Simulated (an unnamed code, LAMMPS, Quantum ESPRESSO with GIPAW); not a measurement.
# A simulated 27Al 3Q-MAS spectrum of Al2B8Ca2Li4O19

The model is an aluminoborate glass of 35 atoms, Al2B8Ca2Li4O19, relaxed by DFT; shifts by GIPAW (PBE, against aqueous Al3+), field gradients by PAW. The triple-quantum MAS spectrum is simulated at 14.1 T (156.6 MHz, spin 5/2), sheared, with both axes in ppm so that δ_F1 = δ_iso − (10/17) δ_QIS and the centre of gravity δ_F2 = δ_iso + δ_QIS.

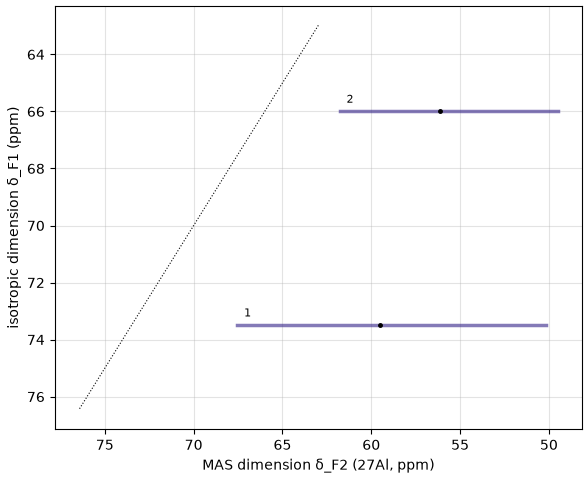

Each bar is the ridge of one atom, or of like atoms, drawn over its width; the dot is its centre of gravity, and the dotted line is δ_F1 = δ_F2.

| ridge | atoms | δ_F1 (ppm) | δ_F2 (ppm) |
| --- | --- | --- | --- |
| 1 | 1 | 73.48 | 59.49 |
| 2 | 1 | 65.98 | 56.15 |

**Question.** Find δ_iso and P_Q for each ridge.

δ_iso = (17 δ_F1 + 10 δ_F2) / 27 and δ_QIS = (17/27)(δ_F2 − δ_F1) = −6000 (P_Q/ν0)² ppm, with P_Q = |C_Q| (1 + η²/3)^½.

| ridge | δ_iso (ppm) | P_Q (MHz) | surroundings in the model | mean bond (Å) | bridge angle (°) |
| --- | --- | --- | --- | --- | --- |
| 1 | 68.3 | 6.00 | Al[4] | 1.755 | 133 |
| 2 | 62.3 | 5.03 | Al[4] | 1.777 | 142 |

The last columns come from the model and can't be read from the spectrum alone. The shares of structural units belong to this one small cell, cooled at 20 K/ps, and are not those of a real glass; strain and the lack of motion tend to raise C_Q of tetrahedral and modifier sites. The cell's shape was held, which leaves principal stresses that differ by up to 7.8 GPa. In tests on four oxide crystals this set-up gave field gradients 4 to 9 % above those of a second PAW code at oxygen, and 6 % below at Al in corundum. The response used a single k-point, (¼, ¼, ¼). In tests on three oxide cells of about 25 atoms that left errors of 1 to 3.5 ppm on Si and Al, under 1 ppm on B, Li and H and 5 to 12 ppm on O (r.m.s., against a shifted 2×2×2 mesh); other nuclei were not tested. Spans missed by up to 10 ppm on Si and Al and by tens of ppm on O, so none are given for anions. The reference line of 27Al has a scatter of 4.1 ppm.

Measured cost of this study's runs, whether or not they are used above (PBE, Li4Ca2Al2B8O19, 35 atoms), on shared hosts:

| program | run | k-mesh | cutoff | hardware | wall time |
| --- | --- | --- | --- | --- | --- |
| unnamed code | SCF and fields at the nuclei | 2×2×2 | 420 eV | 2 threads of Intel Xeon at 2.30GHz | 13 s |

Each time is that of one step. Some steps read the files of earlier runs, which need not all be listed here.

[Hosts, paths, dates, database ids (printed as entryN), source tags and the programs' standing remarks are cut or masked in the printed files.]

[Where a shifted k mesh is named, it is that of the shielding runs; field gradients and relaxations by the unnamed code can have run on the unshifted mesh.]

[This study's Quantum ESPRESSO runs used a patched development version (8.0dev).]
